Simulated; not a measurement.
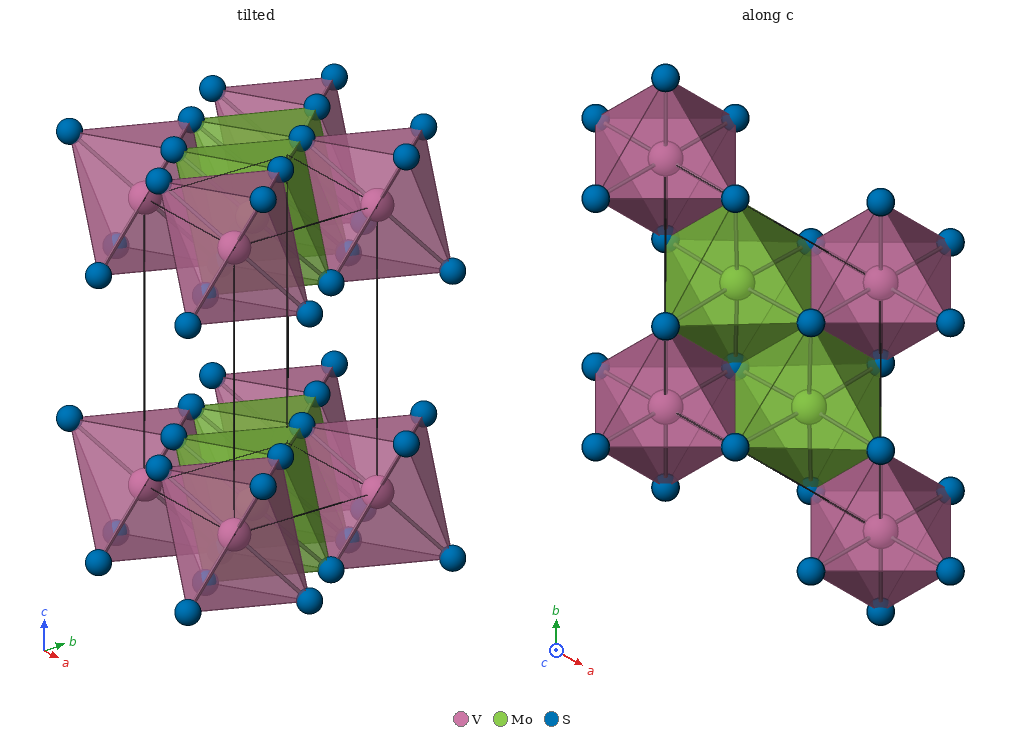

The image is a polyhedral drawing of a crystal, viewed slightly off an axis and along the c axis. Atoms at the boundary of the conventional unit cell (the box) are drawn once for each face, edge or corner they touch. A few atoms beyond the faces are included.

VMo2S6, space group P-31m (No. 162), a = 5.512 Å, b = 5.512 Å, c = 6.931 Å, α = 90.00°, β = 90.00°, γ = 120.00°. It goes back to a structure type filled with these elements by a generator (whether the compound takes this form wasn't checked). Earlier steps of the study may have refined or changed the cell and positions. It was run through an electronic-structure code as a DFT input.

This one geometry was computed with an electronic-structure code (DFT, plane waves, PAW) at three levels of theory: PBE, LDA and r2SCAN.

### Which level gives the highest pressure at this volume, and what does that say about its equilibrium volume?

Highest: PBE (0.0 GPa), which points to the largest equilibrium volume. Lowest, with the smallest volume: LDA (-6.3 GPa). Levels within 0.5 GPa of each other can't be told apart.

### How does the band gap change with the level of theory?

All levels give a metal.

### Collect the results in a table.

| level | cutoff (eV) | k-mesh of the run's cell | gap (eV) | pressure (GPa) |
| --- | --- | --- | --- | --- |
| PBE | 420 | 12×12×6 | metal | 0.0 |
| LDA | 420 | 12×12×6 | metal | -6.3 |
| r2SCAN | 500 | 12×12×6 | metal | -1.0 |

Gaps are taken on the k-mesh, the band path or extra points of each run.

Wall times with 9 atoms in the input: PBE single point, 4.9 min; LDA single point, 5.1 min; r2SCAN single point, 8.4 min. They ran on one thread of Arm Neoverse V2. Launch command: `dft run input.yaml --threads 1 --pin off --max-ram 2560MiB --backend cpu --events-out ev --progress --plain --runs-dir out`. Each time covers all that its run computed. The hosts were shared, and the program was a development build.
